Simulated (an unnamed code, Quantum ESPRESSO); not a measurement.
# STM maps of Al(111), 3 layers, 2×2 cell, Na on a top site, part 3 of 4

Aim: filled- and empty-state images of Al(111), 3 layers, 2×2 cell, Na on a top site in the Tersoff-Hamann picture.

Quantum ESPRESSO 7.5; plane-wave DFT, PBE, GBRV ultrasoft pseudopotentials; geometry and cross-check by the unnamed code with PAW datasets.

So far. Step 2 (Geometry from the unnamed code): The relaxation lowers the energy by 3 meV an atom. Held were the atoms numbered 1, 2, 3 and 4; the forces quoted are those on the free ones. Step 4 (Electrostatic potential): The vacuum slopes by 164 meV/Å, alike on both sides: the field of the images of an uncorrected polar slab, so these levels are no clean work functions.

**5. Denser mesh at fixed density**

An energy window needs more k-points and empty bands than the ground state, and tightly converged tails in the vacuum.

nscf.in

```
&control
  prefix = 'nscf'
  outdir = './out'
  pseudo_dir = './pseudo'
  calculation = 'nscf'
/
&system
  ibrav = 0
  nat = 13
  ntyp = 2
  ecutwfc = 40
  ecutrho = 200
  occupations = 'smearing'
  smearing = 'gaussian'
  degauss = 0.01
  nbnd = 36
/
&electrons
  conv_thr = 1e-09
  mixing_beta = 0.4
  electron_maxstep = 120
  mixing_mode = 'local-TF'
  diago_full_acc = .true.
/
ATOMIC_SPECIES
  Al  26.9815  al_pbe_v1.uspp.F.UPF
  Na  22.9898  na_pbe_v1.5.uspp.F.UPF
CELL_PARAMETERS angstrom
  5.72756492758477 0.00000000000000 0.00000000000000
  2.86378246379238 4.96021672911319 0.00000000000000
  0.00000000000000 0.00000000000000 21.67653718040000
ATOMIC_POSITIONS crystal
  Al  0.166666666667 0.166666666667 0.345996223400
  Al  0.166666666667 0.666666666667 0.345996223400
  Al  0.666666666667 0.166666666667 0.345996223400
  Al  0.666666666667 0.666666666667 0.345996223400
  Al  0.333333333333 0.333333333333 0.453926985895
  Al  0.336969879357 0.831515060322 0.452557476585
  Al  0.831515060322 0.336969879357 0.452557476585
  Al  0.831515060322 0.831515060322 0.452557476585
  Al  0.000000000000 -0.000000000000 0.553428273843
  Al  -0.000636314417 0.500318157208 0.561732295714
  Al  0.500318157208 -0.000636314417 0.561732295714
  Al  0.500318157208 0.500318157208 0.561732295714
  Na  0.000000000000 -0.000000000000 0.685564779869
K_POINTS automatic
  12 12 1 0 0 0
```

Launch:

```sh
> cp -r out/scf.save out/nscf.save
> cp out/scf.xml out/nscf.xml
> OMP_NUM_THREADS=1 mpirun -n 4 pw.x -nk 1 -in nscf.in > nscf.out
```

The program printed:

```text
[banner, memory and clock lines left out]
Program PWSCF v.7.5 starts
[citation notice left out]

[...]
Message from routine setup:
[...]
bravais-lattice index     =            0
     lattice parameter (alat)  =      10.8235  a.u.
     unit-cell volume          =    4155.8243 (a.u.)^3
     number of atoms/cell      =           13
     number of atomic types    =            2
     number of electrons       =        45.00
     number of Kohn-Sham states=           36
     kinetic-energy cutoff     =      40.0000  Ry
     charge density cutoff     =     200.0000  Ry
     Exchange-correlation=  SLA  PW   PBX  PBC
                           (   1   4   3   4   0   0   0)

[...]
PseudoPot. # 1 for Al read from file:
     ./pseudo/al_pbe_v1.uspp.F.UPF
     Pseudo is Ultrasoft + core correction, Zval =  3.0
     Generated by new atomic code, or converted to UPF format
     Using radial grid of  893 points,  3 beta functions with:
                l(1) =   0
                l(2) =   1
                l(3) =   2
     Q(r) pseudized with  8 coefficients,  rinner =    0.900   0.900   0.900
                                                       0.900   0.900

     PseudoPot. # 2 for Na read from file:
     ./pseudo/na_pbe_v1.5.uspp.F.UPF
     Pseudo is Ultrasoft, Zval =  9.0
     Generated by new atomic code, or converted to UPF format
     Using radial grid of  819 points,  5 beta functions with:
                l(1) =   0
                l(2) =   0
                l(3) =   1
                l(4) =   1
                l(5) =   2
     Q(r) pseudized with  8 coefficients,  rinner =    1.250   1.250   1.250
                                                       1.250   1.250

     atomic species   valence    mass     pseudopotential
     Al                3.00    26.98150     Al( 1.00)
     Na                9.00    22.98980     Na( 1.00)

      6 Sym. Ops. (no inversion) found

[...]
number of k points=    19  Gaussian smearing, width (Ry)=  0.0100
[...]
Dense  grid:   198719 G-vectors     FFT dimensions: (  50,  50, 192)

     Smooth grid:   142041 G-vectors     FFT dimensions: (  45,  45, 180)

     The potential is recalculated from file :
     ./out/nscf.save/charge-density

     negative rho (up, down):  2.759E-04 0.000E+00
     Starting wfcs are   53 randomized atomic wfcs

     Band Structure Calculation
     Davidson diagonalization with overlap
     c_bands:  1 eigenvalues not converged
     c_bands:  1 eigenvalues not converged
     c_bands:  1 eigenvalues not converged
     c_bands:  1 eigenvalues not converged

     ethr =  2.22E-12,  avg # of iterations = 92.1

     End of band structure calculation

          k = 0.0000 0.0000 0.0000 ( 17687 PWs)   bands (ev):

   -53.0636 -24.9863 -24.9742 -24.9742  -9.7680  -8.0843  -5.4656  -3.9728
    -3.8766  -3.8766  -3.8661  -3.8661  -3.8399  -2.5212  -2.5212  -2.5120
    -2.4708  -1.9942  -1.9477  -1.9477   0.1975   0.2904   0.3026   0.3026
     0.5167   0.5368   0.5368   1.6002   3.1490   3.1764   3.1828   3.1828
     3.2118   3.2118   3.3016   4.1902

          k = 0.0000 0.0962 0.0000 ( 17695 PWs)   bands (ev):

   -53.0636 -24.9863 -24.9742 -24.9742  -9.7263  -8.0429  -5.4245  -4.8059
    -4.3330  -4.3105  -3.3815  -3.3562  -3.1858  -2.8989  -2.7487  -2.7361
    -2.4570  -1.6702  -1.6496  -1.2644  -0.4342  -0.0452  -0.0092   0.3072
     0.8975   0.9286   1.3539   1.6392   2.3386   2.7769   2.8019   3.2150
     3.6884   3.7026   4.1388   4.2303

[...]
the Fermi energy is     0.7971 ev
     (compare with:     0.7512 eV, computed in scf)

[...]
```

Read from the output:

- Fermi energy: 0.7971 eV

**6. Image for the window -0.5 to 0 eV**

plot_num = 10 sums |ψ|² between emin and emax. In the Tersoff-Hamann picture the current is taken as proportional to this sum, best at low bias; filled states show at negative sample bias.

ildos0.in

```
&inputpp
  prefix = 'nscf'
  outdir = './out'
  filplot = 'ildos0.dat'
  plot_num = 10
  emin = 0.2971
  emax = 0.7971
/
```

Launch:

```sh
> OMP_NUM_THREADS=1 mpirun -n 4 pp.x -in ildos0.in > ildos0.out
```

The program printed:

```text
[banner, memory and clock lines left out]
Program POST-PROC v.7.5 starts

          URL

     ./out/nscf.save/

     IMPORTANT: XC functional enforced from input :
     Exchange-correlation= PBE
                           (   1   4   3   4   0   0   0)
     Any further DFT definition will be discarded
     Please, verify this is what you really want

     negative rho (up, down):  2.759E-04 0.000E+00

     Calling punch_plot, plot_num =  10
     Writing data to file  ildos0.dat
     Message from routine chdens:
     namelist plot not found or invalid, exiting
```

Numbers from this step:

```
corrugation, -0.5 to 0 eV, current set at 2.5 Å                                   : 0.6955 Å
corrugation, -0.5 to 0 eV, current set at 3.5 Å                                   : 0.3892 Å
decay constant κ of the states from -0.5 to 0 eV (the density falls as exp(−2κz)) : 0.7334 Å⁻¹
```

Window -0.5 to 0 eV. The planar mean of the window's density by height over the top atom:

| height over the top atom (Å) | planar mean of the window's density (e/Å³) |
| --- | --- |
| 1.50 | 0.00390 |
| 1.70 | 0.00327 |
| 1.90 | 0.00268 |
| 2.10 | 0.00215 |
| 2.30 | 0.00170 |
| 2.50 | 0.00132 |
| 2.70 | 0.00101 |
| 2.90 | 7.7e-4 |
| 3.10 | 5.8e-4 |
| 3.30 | 4.3e-4 |
| 3.50 | 3.2e-4 |
| 3.70 | 2.3e-4 |
| 3.90 | 1.7e-4 |
| 4.10 | 1.2e-4 |
| 4.30 | 8.9e-5 |
| 4.50 | 6.4e-5 |
| 4.70 | 4.6e-5 |
| 4.90 | 3.3e-5 |

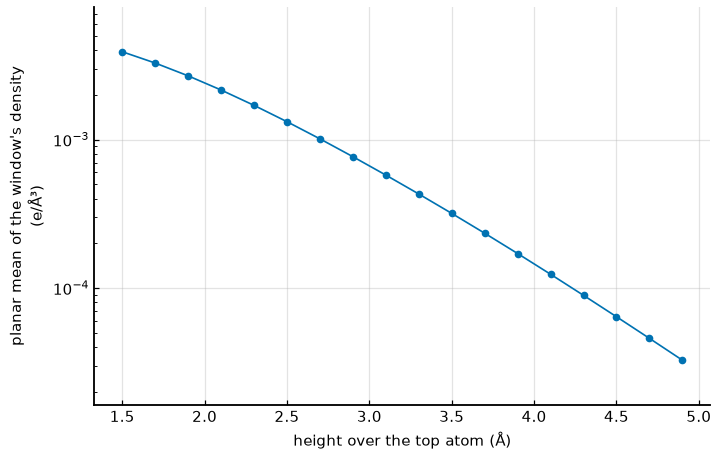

Planar mean of the window's density against height over the top atom.

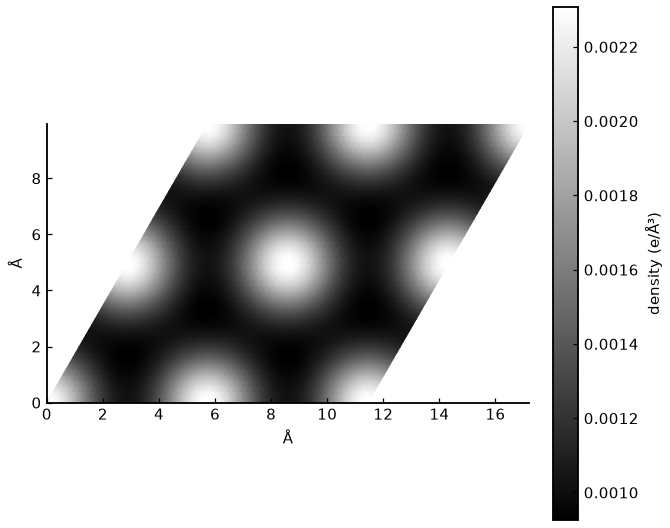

Density over a1 and a2. Window -0.5 to 0 eV about the Fermi level; constant height, 2.5 Å over the top atom. The cell is repeated, with its origin at the lower left corner.

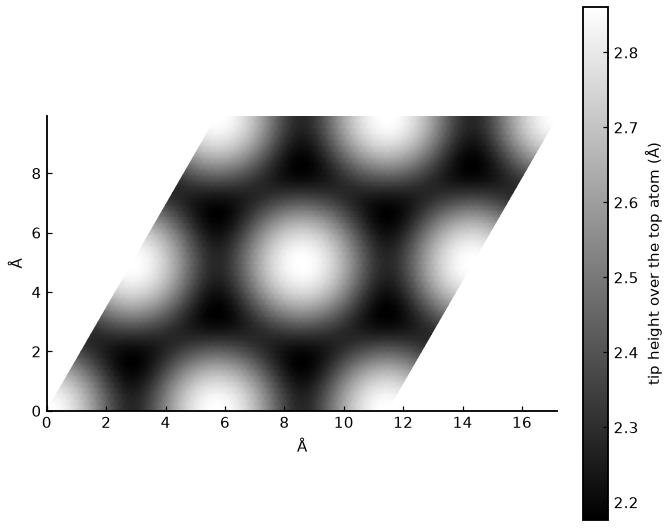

Tip height over the top atom over a1 and a2. Window -0.5 to 0 eV about the Fermi level; constant current, set by the mean density at 2.5 Å. The cell is repeated, with its origin at the lower left corner.

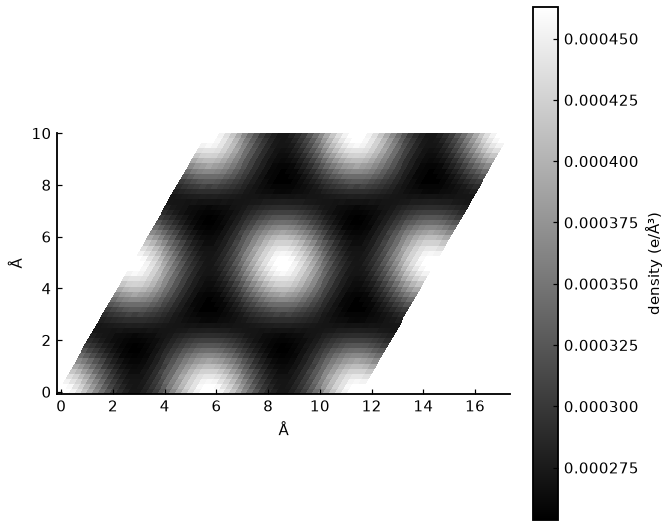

Density over a1 and a2. Window -0.5 to 0 eV about the Fermi level; constant height, 3.5 Å over the top atom. The cell is repeated, with its origin at the lower left corner.

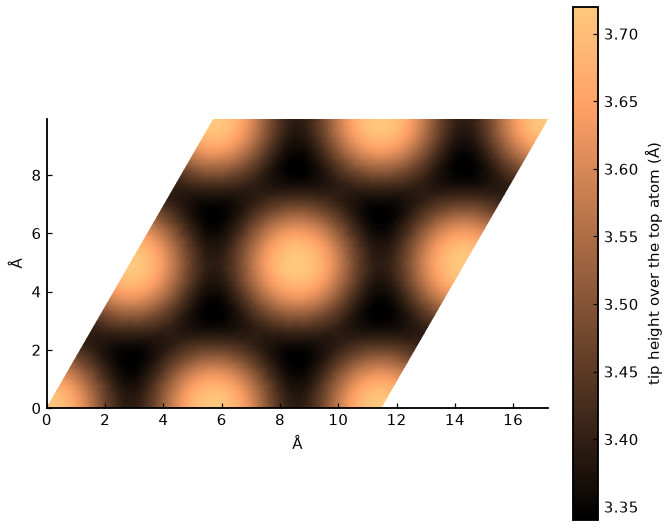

Tip height over the top atom over a1 and a2. Window -0.5 to 0 eV about the Fermi level; constant current, set by the mean density at 3.5 Å. The cell is repeated, with its origin at the lower left corner.

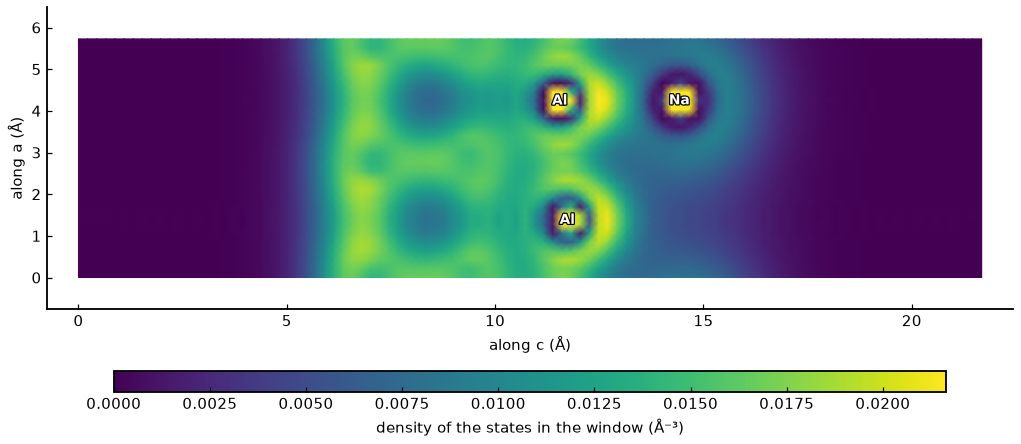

Density of the states in the window in the ca plane at fractional y = 0.999, with atoms of Al and Na within 0.2 Å of it. The map starts off the cell's origin, so that atoms lie inside it.

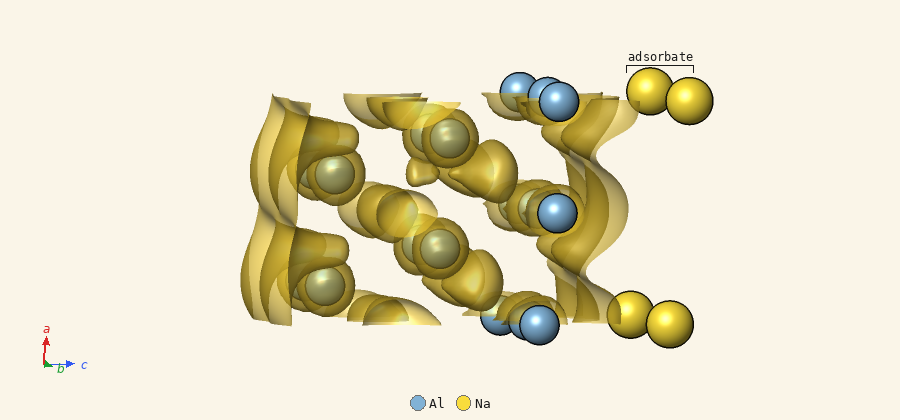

Surface of density of the states in the window = 0.011 Å⁻³, which holds about 70 % of the integral of its size.

Shared out to the nearest atoms, the density of the states in the window has 87 % on Al; its largest share on one atom is 13 % (Na13), and it takes 10 of the 13 atoms to pass 80 %.

**7. States from 0 to 0.5 eV**

ildos1.in

```
&inputpp
  prefix = 'nscf'
  outdir = './out'
  filplot = 'ildos1.dat'
  plot_num = 10
  emin = 0.7971
  emax = 1.2971
/
```

Launch:

```sh
> OMP_NUM_THREADS=1 mpirun -n 4 pp.x -in ildos1.in > ildos1.out
```

Numbers from this step:

```
corrugation, 0 to 0.5 eV, current set at 2.5 Å                                   : 0.8727 Å
corrugation, 0 to 0.5 eV, current set at 3.5 Å                                   : 0.5425 Å
decay constant κ of the states from 0 to 0.5 eV (the density falls as exp(−2κz)) : 0.7400 Å⁻¹
```

Window 0 to 0.5 eV. The planar mean of the window's density by height over the top atom:

| height over the top atom (Å) | planar mean of the window's density (e/Å³) |
| --- | --- |
| 1.50 | 0.00278 |
| 1.70 | 0.00234 |
| 1.90 | 0.00191 |
| 2.10 | 0.00153 |
| 2.30 | 0.00121 |
| 2.50 | 9.3e-4 |
| 2.70 | 7.1e-4 |
| 2.90 | 5.4e-4 |
| 3.10 | 4.1e-4 |
| 3.30 | 3.0e-4 |
| 3.50 | 2.2e-4 |
| 3.70 | 1.6e-4 |
| 3.90 | 1.2e-4 |
| 4.10 | 8.6e-5 |
| 4.30 | 6.2e-5 |
| 4.50 | 4.4e-5 |
| 4.70 | 3.2e-5 |
| 4.90 | 2.2e-5 |

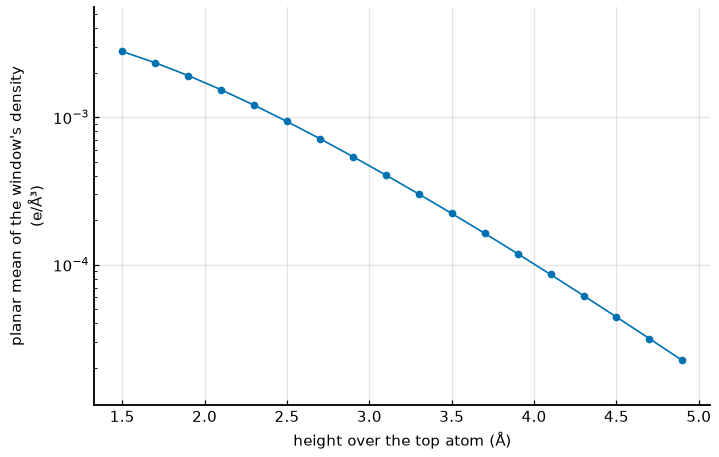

Planar mean of the window's density against height over the top atom.

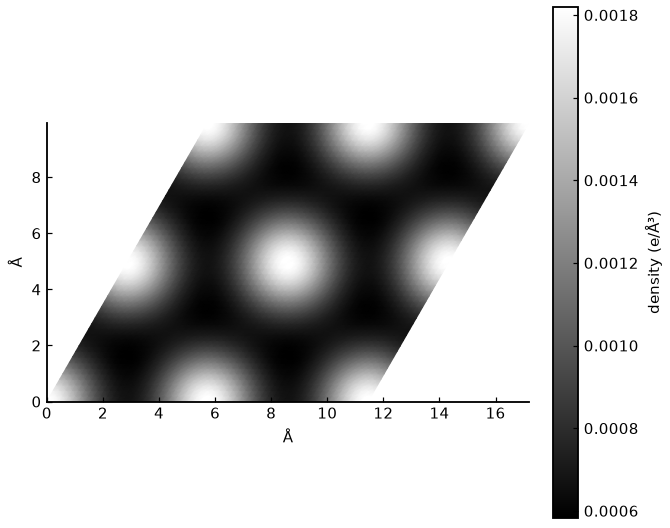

Density over a1 and a2. Window 0 to 0.5 eV about the Fermi level; constant height, 2.5 Å over the top atom. The cell is repeated, with its origin at the lower left corner.

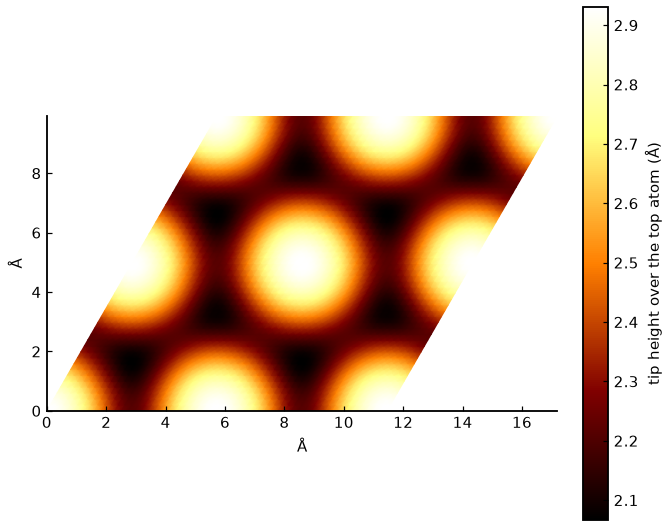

Tip height over the top atom over a1 and a2. Window 0 to 0.5 eV about the Fermi level; constant current, set by the mean density at 2.5 Å. The cell is repeated, with its origin at the lower left corner.

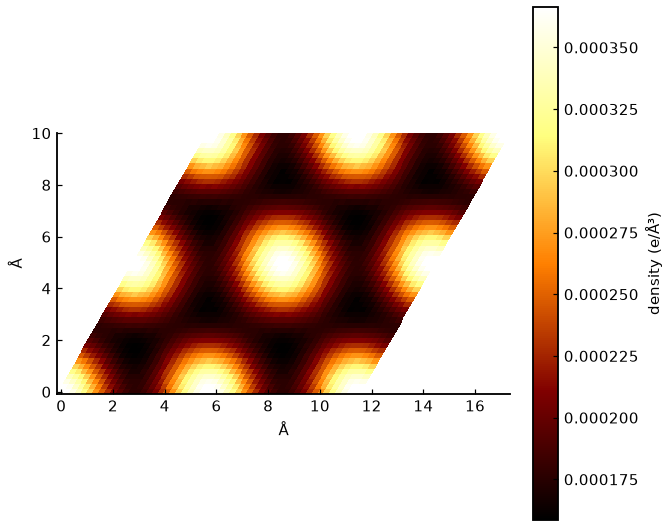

Density over a1 and a2. Window 0 to 0.5 eV about the Fermi level; constant height, 3.5 Å over the top atom. The cell is repeated, with its origin at the lower left corner.

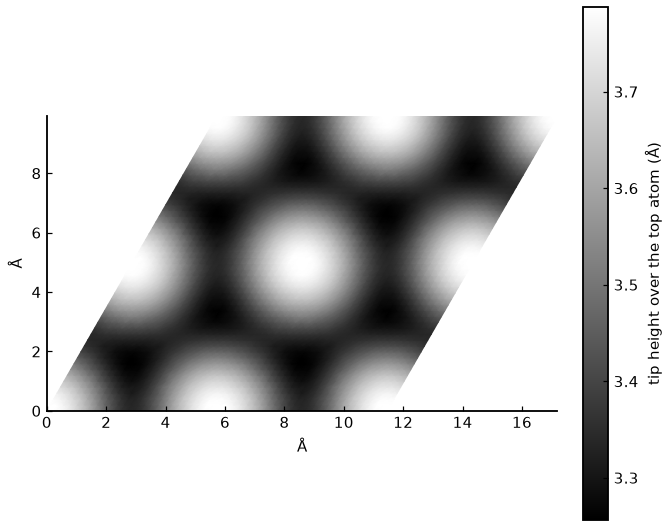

Tip height over the top atom over a1 and a2. Window 0 to 0.5 eV about the Fermi level; constant current, set by the mean density at 3.5 Å. The cell is repeated, with its origin at the lower left corner.

**8. States from -1.5 to 0 eV**

ildos2.in

```
&inputpp
  prefix = 'nscf'
  outdir = './out'
  filplot = 'ildos2.dat'
  plot_num = 10
  emin = -0.7029
  emax = 0.7971
/
```

Launch:

```sh
> OMP_NUM_THREADS=1 mpirun -n 4 pp.x -in ildos2.in > ildos2.out
```

Numbers from this step:

```
corrugation, -1.5 to 0 eV, current set at 2.5 Å                                   : 0.7014 Å
corrugation, -1.5 to 0 eV, current set at 3.5 Å                                   : 0.4003 Å
decay constant κ of the states from -1.5 to 0 eV (the density falls as exp(−2κz)) : 0.7365 Å⁻¹
```

Window -1.5 to 0 eV. Table of planar mean of the window's density by height over the top atom:

| height over the top atom (Å) | planar mean of the window's density (e/Å³) |
| --- | --- |
| 1.50 | 0.00412 |
| 1.70 | 0.00344 |
| 1.90 | 0.00281 |
| 2.10 | 0.00224 |
| 2.30 | 0.00176 |
| 2.50 | 0.00137 |
| 2.70 | 0.00104 |
| 2.90 | 7.9e-4 |
| 3.10 | 5.9e-4 |
| 3.30 | 4.4e-4 |
| 3.50 | 3.3e-4 |
| 3.70 | 2.4e-4 |
| 3.90 | 1.8e-4 |
| 4.10 | 1.3e-4 |
| 4.30 | 9.1e-5 |
| 4.50 | 6.6e-5 |
| 4.70 | 4.7e-5 |
| 4.90 | 3.4e-5 |

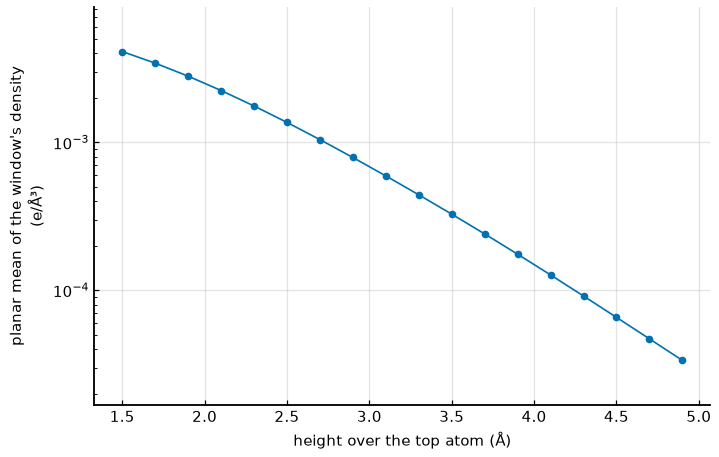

Planar mean of the window's density, plotted against height over the top atom.

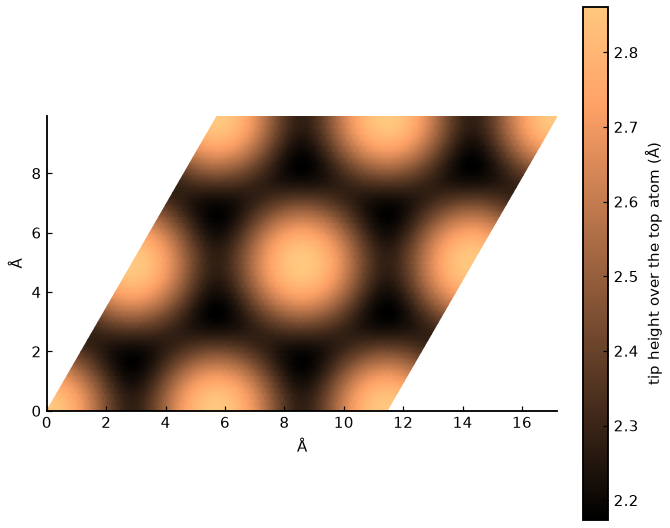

Tip height over the top atom over a1 and a2. Window -1.5 to 0 eV about the Fermi level; constant current, set by the mean density at 2.5 Å. The cell is repeated, with its origin at the lower left corner.

(Part 3 of 4 ends here.)

[Logs are printed without paths, hosts, clocks, repeated set-up lines and the standing remarks that a program may print on its own settings, such as how far it seeks lower states.]

[Hosts, paths, dates, database ids (printed as entryN), source tags and the programs' standing remarks are cut or masked in the printed files.]

[Maps of the electrostatic potential energy from the unnamed code leave out the sawtooth potential of an applied field or a dipole correction, so their vacuum need not be flat; planar profiles and work functions include it.]
